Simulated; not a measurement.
## Single-point calculation, with input and output: MoS$_{2}$ (part 1 of 2)

The run: single-point calculation of MoS$_{2}$ (slab, 6 atoms in the cell). Method and program: DFT, HSE06, plane waves, PAW, no spin polarisation (unnamed code).

The geometry comes from this level: r2scan-rvv10. Figures and captions count atoms from 1; the log counts them from 0 in places.

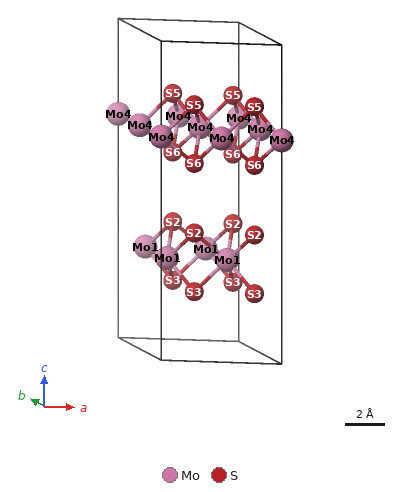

Fig. 1: The structure (ball-and-stick view of the 2 × 2 repeat of the cell, with the vacuum cut short, seen slightly off an axis; atoms are numbered from 1 in the order of the input).

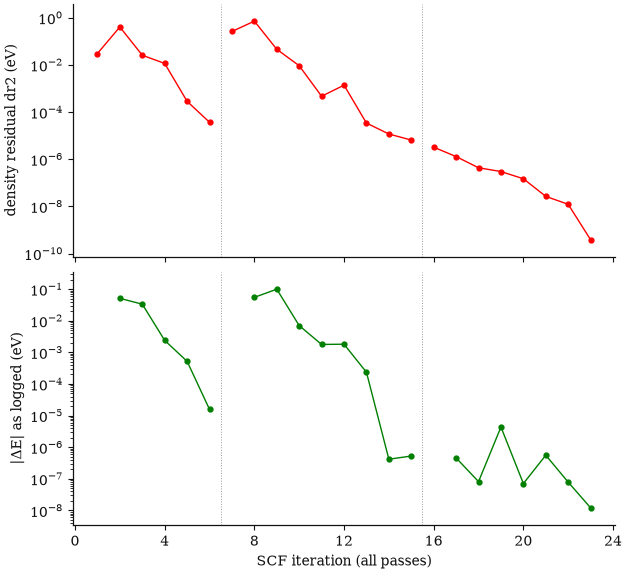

Fig. 2: Convergence of the self-consistent field: density residual dr2 and size of the energy change against the SCF iteration. The run starts with a semilocal functional; after that each stretch between dotted lines is one SCF of the hybrid functional between two exact rebuilds of the exchange operator by the outer loop. Early passes are stopped at a loose threshold. The passes take 6, 9 and 8 iterations.

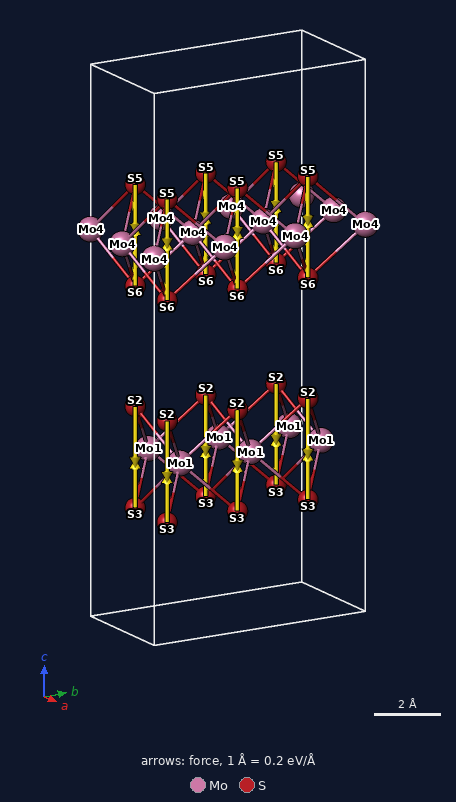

Fig. 3: Forces on the atoms as yellow arrows (ball-and-stick view of the 2 × 3 repeat of the cell, with the vacuum cut short, seen slightly off an axis; atoms are numbered from 1 in the order of the input); the smallest are left out. The largest act on S2, S6 (0.38 eV/Å); S3, S5 (0.31 eV/Å). The geometry is not a stationary point of this energy.

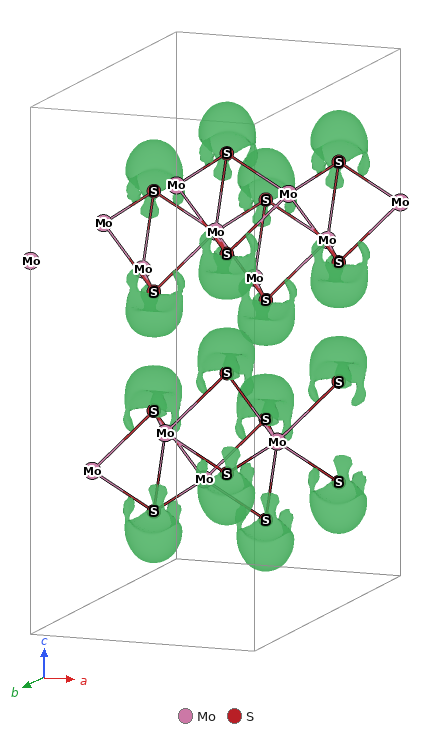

Fig. 4: Isosurface of the ELF at 0.85 (green), seen at an oblique angle. Core shells and regions of very low density are left out. Sticks mark near contacts. Counts are for one cell; the picture repeats the cell along the surface. Along the contacts the grid gives the following. Mo–S (2.40 Å): the ELF is about 0.50 at the midpoint. Core electrons are frozen (PAW), so the fields are smoothed inside the atomic spheres.

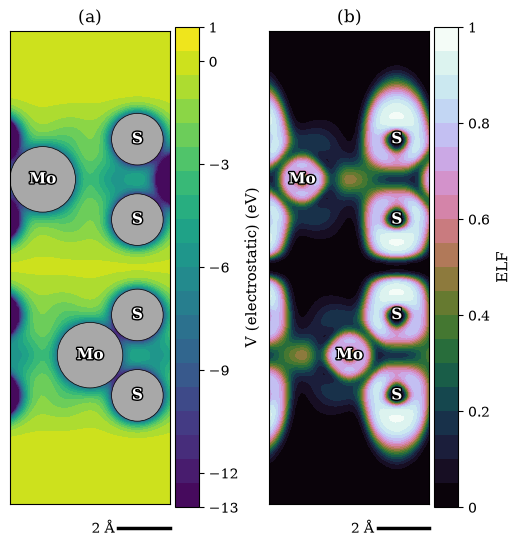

Fig. 5: (a) electrostatic potential energy of an electron; (b) electron localisation function on the (110) plane of the calculation cell, a cut from vacuum to vacuum. Grey discs, where drawn, cover atomic cores. Mo–S (2.40 Å): the ELF is about 0.50 at the midpoint. The strong features right at Mo lie inside the PAW spheres (semicore, d or f shells) and say nothing about bonding.

The input and output of the run follow.

### Input
```yaml
crystal:
  lattice:
    - [3.1715661418, 0.0, 0.0]
    - [-1.5857830709, 2.7466568486, 0.0]
    - [0.0, 0.0, 43.3800358432]
  atoms:
    - { symbol: Mo, position: [0.3333333333, 0.6666666667, 0.2443413213] }
    - { symbol: S, position: [0.6666666667, 0.3333333333, 0.2802092066] }
    - { symbol: S, position: [0.6666666667, 0.3333333333, 0.2084735916] }
    - { symbol: Mo, position: [0.0, 0.0, 0.4011168822] }
    - { symbol: S, position: [0.6666666667, 0.3333333333, 0.4369846118] }
    - { symbol: S, position: [0.6666666667, 0.3333333333, 0.3652489969] }
  periodic: [true, true, false]
kpoints:
  mp_grid: { grid: [6, 6, 1] }
  band_path:
    path: [[0.0, 0.0, 0.0], [0.5, 0.0, 0.0], [0.3333333333, 0.3333333333, 0.0]]
    npoints: 1
hamiltonian:
  xc: hse06
scf:
  occupations: { method: fixed }
  n_extra_bands: 5
output:
  forces: true
  stress: true
  eigenvalues: true
  write_density: true
  write_potential: true
  elf: true
  volumetric_format: npy
```

### Log
```
Warning: output.stress: scf.convergence.dr2_threshold = 1e-7 eV (the SCF's general default) is looser than the 6e-10 eV advised for a printed stress (1e-10 eV for each atom of the cell: 6). What an SCF threshold leaves in a stress goes as its square root, and in the free energy as the threshold itself, and one threshold admits the most on a small cell: of the crystals measured, under no hybrid functional and no lock of the moments, on runs that ended without the residual-converged pass, on stresses that held no estimate of that error, the worst erred by over 100 MPa in a component at 1e-7 eV an atom and by under 5 at 1e-10. Set scf.convergence.dr2_threshold to 6e-10 eV or tighter. The threshold is an SCF's pass mark: one that does not reach it within its budget of iterations ends unconverged, or closes short of it on a stop that the run arms, and scf.convergence.dr2_threshold's page says what that costs each kind of run
Warning: output.stress: scf.exx.energy_threshold = 1e-6 eV is looser than the 6e-8 eV advised for a stress under a hybrid functional (1e-8 eV for each atom of the cell: 6). Every SCF of the exchange loop can meet its threshold on dr2 while the loop round them stops early: no threshold on dr2 bounds what that leaves in the stress. Set scf.exx.energy_threshold to 6e-8 eV or tighter. The threshold is the loop's pass mark: a loop that does not reach it within its budget of cycles ends unconverged, and scf.exx.energy_threshold's page has the law
scf.n_extra_bands = 5 over 26 filled bands (N_el = 52.0): the run solves 31 bands
Engine: dft, x86_64-unknown-linux-gnu
Pseudopotentials: kind: paw
Pseudopotential: Mo, paw, valence charge 14, recommended cutoff 420 eV (normal), Mo.paw
Pseudopotential: S, paw, valence charge 6, recommended cutoff 420 eV (normal), S.paw
Functional definition: HSE06
  parameter a = 0.25
  parameter omega = 0.11/bohr
  exchange = pbe_x - a*pbe_x_sr(omega) + a*exact_x_sr(omega)
  correlation = pbe_c
davidson cushion auto → on  (no smearing: the cushion is to keep the highest requested band from converging to the state above it; pin scf.eigensolver.cushion to override)
Crystal: 6 atoms, lattice volume = 377.892 Å³
Basis set: ecut = 420 eV, 7381 PW (Γ), exchange–correlation on 48×48×600 points (8 copies of the dense FFT grid, shifted against one another)
Bands: 31, of which v1, the nominal top of the filled ones, is band 26 counted from 1 (25 counted from 0)
Symmetry: 12 space group operations
Space group: P-3m1 (ITA 164), of the structure as read, at distance tolerance 7.2e-5 Å
k-points: 7 of 36
Non-local potential: Mo, projectors of the file, l = 0: 3, l = 1: 2, l = 2: 2, l = 3: 1
Non-local potential: S, projectors of the file, l = 0: 2, l = 1: 2, l = 2: 2
PAW form: soft (Blöchl's): semilocal exchange-correlation on the pseudo side does not see the compensation charge
PAW frozen core: Mo, regenerated for the run's functional, and the local potential with it (the file was generated under x = pbe(κ = 0.804, μ = 0.2195149727645171), c = pbe(β = 0.06672455060314922))
PAW frozen core: S, regenerated for the run's functional, and the local potential with it (the file was generated under x = pbe(κ = 0.804, μ = 0.2195149727645171), c = pbe(β = 0.06672455060314922))
PAW one-centre angular grid: Mo, 590 points (default); XC on 64 Gauss nodes
PAW one-centre angular grid: S, 110 points (default); XC on 64 Gauss nodes
Initial density: superposition of atomic densities (neutral atoms: chi_scale 0, normalization atom), corrected by the library's trained network
Initial wavefunctions: pseudopotential atomic-orbital guess
Functional: x = pbe(κ = 0.804, μ = 0.2195149727645171), c = pbe(β = 0.06672455060314922), warm-up for x = pbe(κ = 0.804, μ = 0.2195149727645171) + 0.25 (exact − pbe) at short range (hse, ω = 0.20786987370883472 Å⁻¹), c = pbe(β = 0.06672455060314922); HSE06 as pw.x's `hse` composes it (authors' and Libxc's form: `xc: wpbeh`)
SCF iter   1: F=—  HF=-13525.580079 eV  |F-HF|=—  |Δ(HF+E_count)|=         —  Δρ=3.03e-3  dr2=3.02e-2  ethr=1.77e-3  ⟨swp⟩=7.4  Hψ=1113  notcnv=0
preconditioner: auto → none  [insulator: Δε(μ)=1.413 eV  Ē_g=7.610 eV  n_scr=26 (ndim 8)  ℏωp=11.5 eV  f_vac=0.686]
SCF iter   2: F=—  HF=-13525.631039 eV  |F-HF|=—  |Δ(HF+E_count)|=   5.10e-2  Δρ=3.34e-3  dr2=4.05e-1  ethr=5.81e-5  ⟨swp⟩=5.4  Hψ=786  notcnv=0
SCF iter   3: F=—  HF=-13525.597594 eV  |F-HF|=—  |Δ(HF+E_count)|=   3.34e-2  Δρ=1.56e-3  dr2=2.56e-2  ethr=5.81e-5  ⟨swp⟩=4.1  Hψ=623  notcnv=0
SCF iter   4: F=—  HF=-13525.599986 eV  |F-HF|=—  |Δ(HF+E_count)|=   2.39e-3  Δρ=1.20e-3  dr2=1.15e-2  ethr=4.92e-5  ⟨swp⟩=3.0  Hψ=530  notcnv=0
iter 5 solved again at ethr=2.96e-7 eV; its pass at ethr=2.20e-5 eV (dr2=1.54e-4 eV) is discarded
SCF iter   5: F=—  HF=-13525.599466 eV  |F-HF|=—  |Δ(HF+E_count)|=   5.20e-4  Δρ=2.23e-4  dr2=2.84e-4  ethr=2.96e-7  ⟨swp⟩=5.0  Hψ=1234  notcnv=0
eigensolver tolerance schedule calibrated: the retry pair's looser diagonalisation under-reported the residual by θ = 0.46 (0.24/decade); ethr = c·dr2/N_el runs at the constant in force after the calibration composes with the one it found (an armed cap, an earlier calibration), c = 1.7e-2
SCF iter   6: F=-13525.599479 eV  HF=-13525.599482 eV  |F-HF|=2.64e-6  |Δ(HF+E_count)|=   1.57e-5  Δρ=1.17e-4  dr2=3.68e-5  ethr=9.12e-8  ⟨swp⟩=4.0  Hψ=615  notcnv=0
SCF 1 stopped early in 6 iterations: F = -13525.599479 eV  dr2 = 3.68e-5
  greatest PAW one-centre occupation: 0.998 electrons in one spin orbital (limit 2), on the Mo atom at site 3 (counted from 0), in its partial waves of l = 0
Initial density: handed on by an earlier stage of this run
Initial wavefunctions: those handed on with the density
Functional: x = pbe(κ = 0.804, μ = 0.2195149727645171) + 0.25 (exact − pbe) at short range (hse, ω = 0.20786987370883472 Å⁻¹), c = pbe(β = 0.06672455060314922); HSE06 as pw.x's `hse` composes it (authors' and Libxc's form: `xc: wpbeh`)
Exchange kernel: α = 0.2500, screened, ω = 0.2079 Å⁻¹, Wigner–Seitz truncation, v(0) = 1044.4031 eV·Å³, q-mesh 6×6×1, nearest image of the exchange supercell L = 19.03 Å, pair-density grid 20×20×300, without the augmentation charges, whose exchange is taken in its separable form by FFT convolution over the k-point mesh (the finest that the files' search goes to), smooth part of the exact exchange by density-matrix convolution in up to 7.22 GiB of GPU memory as planned if the GPU has room (build and FFT work areas not counted)
Frozen-core exchange: fock
```

Run time: the HSE06 single point behind this (6 atoms in its input) took 27 s (wall time) on one NVIDIA H100 GPU, with 2 threads of AMD EPYC 7R13 (Zen 3). The host was shared, and the unnamed code was a development build.
